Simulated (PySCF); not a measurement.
## A study: C₂H₂O₄, SMILES `OC(=O)C(O)=O`

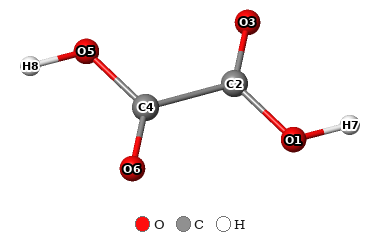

The molecule, with its atoms numbered as below. No frequency check shows the geometry to be a minimum.

Cartesian coordinates (Å):

```
O1      -1.4745    0.9474    0.0000
C2      -0.7543   -0.1629    0.0000
O3      -1.2037   -1.2730    0.0000
C4       0.7543    0.1629    0.0000
O5       1.4745   -0.9474    0.0000
O6       1.2037    1.2730    0.0000
H7      -2.4263    0.7500    0.0000
H8       2.4263   -0.7500    0.0000
```

Part 1: Bonding charge

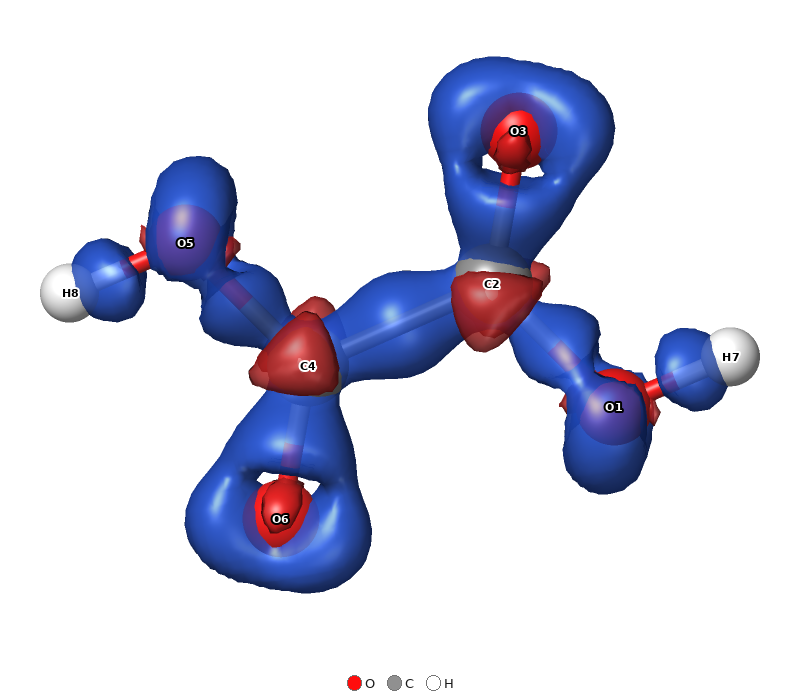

Deformation density (molecule less spherical, spin-averaged free atoms at the same positions), surfaces at ±0.19 e/Å³; blue: gain, red: loss.

PySCF calculation, HF/6-31+G*, gas phase; geometry: GFN2-xTB.

> How much density has each bond gained at its critical point, relative to the free atoms?

C2–O3 and C4–O6: +0.82 e/Å³ at the bond critical point (bond length 1.20 Å). C2–C4: +0.71 e/Å³ at the bond critical point (bond length 1.54 Å). O1–H7 and O5–H8: +0.52 e/Å³ at the bond critical point (bond length 0.97 Å). O1–C2 and C4–O5: +0.39 e/Å³ at the bond critical point (bond length 1.32 Å). In all, 2.4 electrons gather in the regions of gain relative to the promolecule.

> Where do the Hirshfeld charges lie?

The highest Hirshfeld charge is on C2 and C4 (+0.27 e), the lowest on O3 and O6 (−0.31 e).

```csv
atom,charge (e)
O1,−0.20
C2,+0.27
O3,−0.31
C4,+0.27
O5,−0.20
O6,−0.31
H7,+0.23
H8,+0.23
```

Part 2: Bond critical points

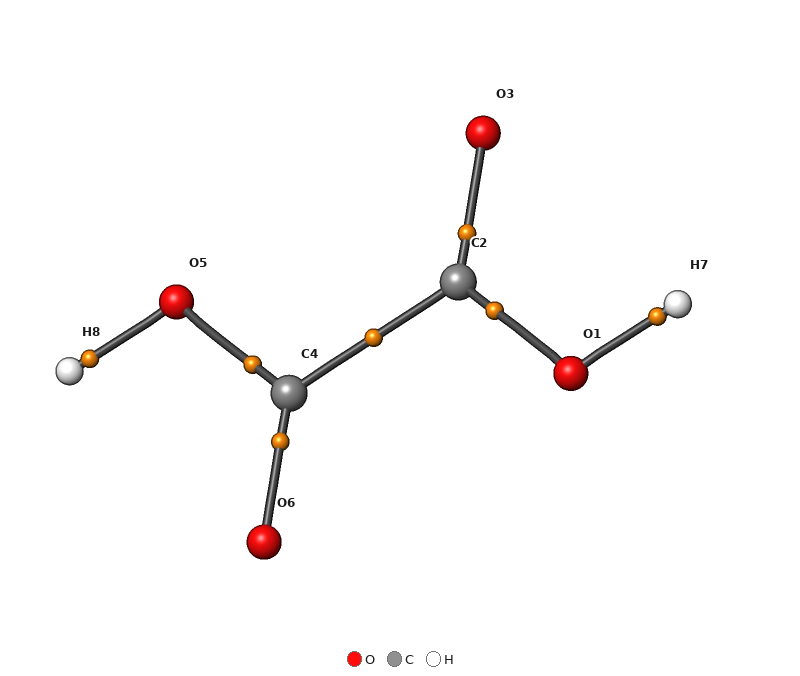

Molecular graph of the electron density (QTAIM): bond paths, bond critical points (orange), ring points (yellow, if any); weak paths are dashed.

> How many critical points of each kind are there, and does the count close?

8 nuclei, 7 bond, 0 ring and 0 cage critical points: 8 − 7 + 0 − 0 = 1, as the Poincaré–Hopf relation requires.

> Give the properties at the bond critical points.

```tsv
bond	length (Å)	ρ (a.u.)	∇²ρ (a.u.)	ε	H (a.u.)
C2–O3 (2 alike)	1.198	0.431	+0.38	0.13	−0.740
O1–H7 (2 alike)	0.972	0.336	−1.91	0.01	−0.527
O1–C2 (2 alike)	1.323	0.320	−0.16	0.05	−0.512
C2–C4	1.543	0.268	−0.80	0.09	−0.239
```

> What kind of interaction is C2–O3?

Polar or intermediate (positive Laplacian, negative energy density H): ρ = 0.431, ∇²ρ = +0.38, H = −0.740 a.u.

Part 3: Local ionisation energy

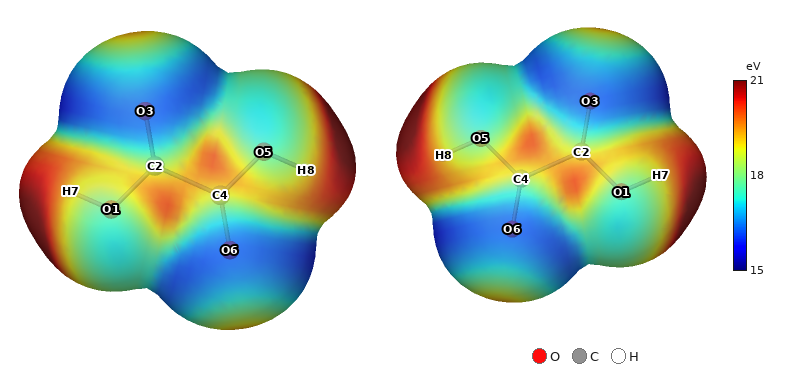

Average local ionisation energy on the surface of electron density 0.001 a.u. (back view left, front view right).

> Locate the minima of the map.

The lowest value is 15.8 eV, near O6 (1.83 Å) and H8 (1.97 Å). Further minima include 16.2 eV, 1.8 Å from O3, and at like points elsewhere. For comparison, the highest occupied orbital lies at −12.7 eV.

Part 4: Excited states

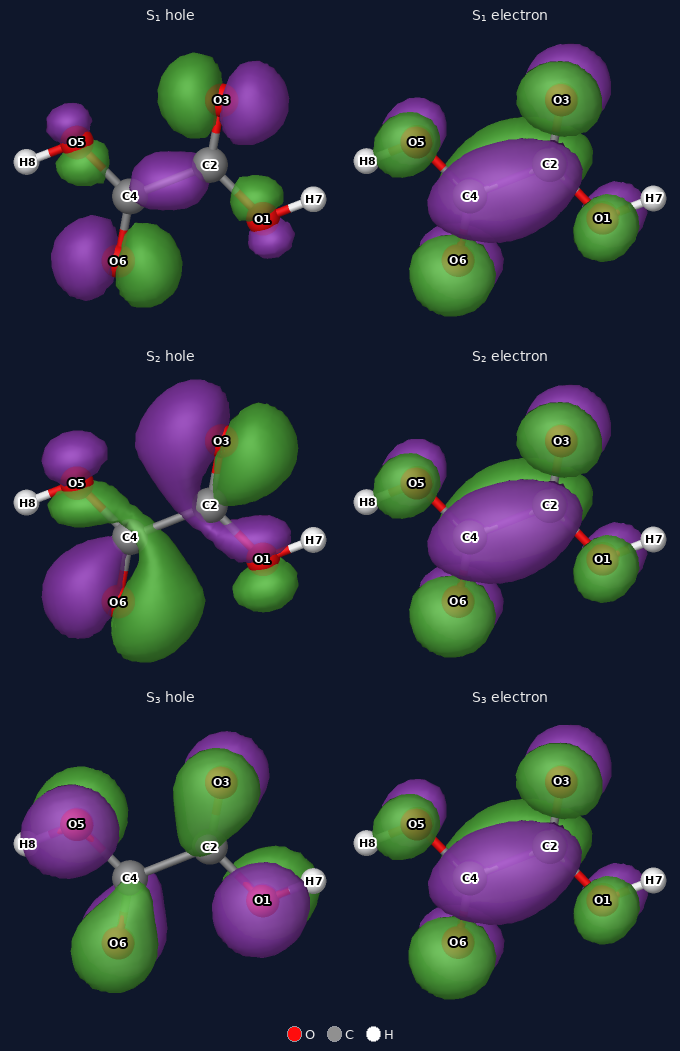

Leading natural transition orbitals (TDA singlet states).

Level of theory: ωB97X/def2-SVP (PySCF), at a geometry from GFN2-xTB. Without diffuse functions Rydberg states are missing, so the states' numbers hold for this basis only.

> Describe these excited states.

By state:
- S₁: 4.57 eV (271 nm), f = 0.001 (very weak), n → π*; the leading pair carries 96 %; hole on O3 and O6 (36 % each), C2 and C4 (8 % each) and O1 and O5 (6 % each), electron on C2 and C4 (24 % each), O3 and O6 (18 % each) and O1 and O5 (7 % each); their centroids lie 0.0 Å apart.
- S₂: 6.03 eV (206 nm), f = 0.000 (dark), n → π*; the leading pair carries 86 %; hole on O3 and O6 (37 % each), C2 and C4 (7 % each) and O1 and O5 (6 % each), electron on C2 and C4 (25 % each), O3 and O6 (18 % each) and O1 and O5 (7 % each); their centroids lie 0.0 Å apart.
- S₃: 8.00 eV (155 nm), f = 0.000 (dark); the leading pair carries 91 %; hole on O1 and O5 (25 % each), O3 and O6 (18 % each) and C2 and C4 (5 % each), electron on C2 and C4 (24 % each), O3 and O6 (17 % each) and O1 and O5 (8 % each); their centroids lie 0.0 Å apart.

Part 5: In an electric field

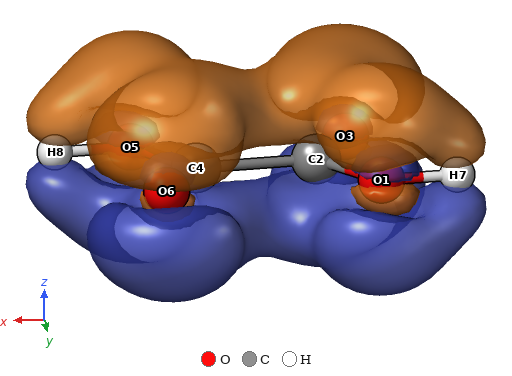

Change of the electron density in a uniform field of 0.26 V/Å, surfaces at ±0.001 e/Å³ (orange: gain, blue: loss).

Computed with PySCF, M06-2X/def2-SVPD, geometry: GFN2-xTB.

The field was applied in both directions; the picture shows the one opposite to the script's first.

> Along which Cartesian direction does the field point?

Along −z: electrons gather on the +z side, against the field.

> How large is the response?

The induced dipole is 0.32 D (along the field); α along this axis, from the fields in both directions, is 25 bohr³ (3.8 Å³).

Part 6: Removing or adding an electron

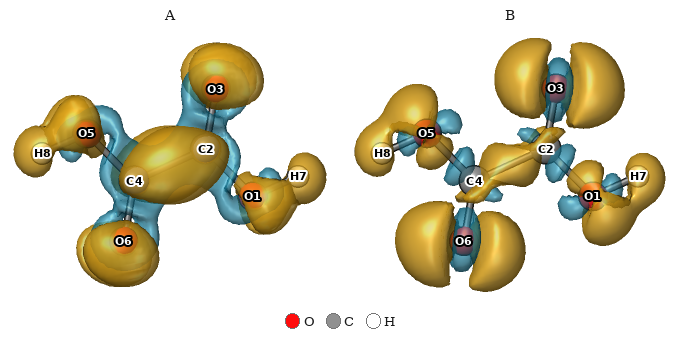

The two Fukui functions at ±0.02 e/Å³ (yellow positive, teal negative).

Method: PBE0/def2-SVPD; geometry: GFN2-xTB; program: PySCF.

> Which panel is f⁻ (electron removed) and which f⁺ (electron added)?

A is f⁺, B is f⁻. f⁻ (Hirshfeld-condensed) is largest on O3 and O6 (0.26 each); the vertical ionisation energy is 10.65 eV (the stability of the cation's solution wasn't checked). f⁺ (Hirshfeld-condensed) is largest on O3 and O6 (0.19 each) and C2 and C4 (0.15 each); the vertical electron affinity is −0.01 eV (the stability of the anion's solution wasn't checked; negative: at this level and geometry the extra electron isn't bound, and the finite basis holds it).

> What chemical potential and hardness follow from the two energies?

μ = −(I + A)/2 = −5.32 eV and η = I − A = 10.67 eV.

Cost: 4 timed runs behind this (inputs of 8 atoms) took 2.1 s to 2.7 min of wall time each, on one thread of Arm Neoverse V1. The hosts were shared with other jobs.
